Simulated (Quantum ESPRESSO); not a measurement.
# Dipole at the next field: honeycomb SiC, 1 layer

How the rows were computed: Quantum ESPRESSO 7.5, RPBE, GBRV ultrasoft, PBE files; sawtooth field along the normal with dipole correction, ions clamped, threshold 1e-9 Ry; cell area 8.304 Å².

```tsv
field (V/Å)	dipole (e Å a cell)
0	0.00000
0.1	0.01253
0.2	0.02507
```

One more run was made and is withheld. What is the dipole at 0.4 V/Å, and what electrostatic thickness 4πα/A follows from the rows?

By hand: The slope is (0.02507 − (0.00000))/0.2 = 0.1253 e Å²/V, so 4πα/A = 180.95 × 0.1253/8.304 = 2.73 Å. Linear response gives p = 0.00000 + 0.1253 × (0.4) = 0.05014 e Å; a parabola through the three rows gives 0.05018.

**Check.** p = 0.05017 e Å. The line misses by 0.1 % of the induced dipole and the parabola by 0.0 %. The response is linear over this range.

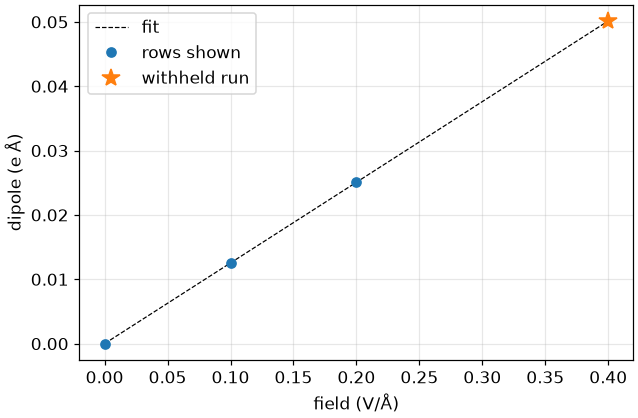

The rows shown, the fit and the withheld run.

Caveats: Electrons alone respond; local and semilocal functionals tend to overscreen.

Wall times in the study that this comes from, which may hold more runs than are used here (Quantum ESPRESSO's pw.x, SCF, RPBE, SiC, 2 atoms, k-mesh 12×12×1, cutoff 40 Ry): 4 runs, 22 to 30 s each, on 2 MPI ranks of AMD EPYC 7R13 (Zen 3), shared host.

[Logs are printed without paths, hosts, clocks, repeated set-up lines and the standing remarks that a program may print on its own settings, such as how far it seeks lower states.]
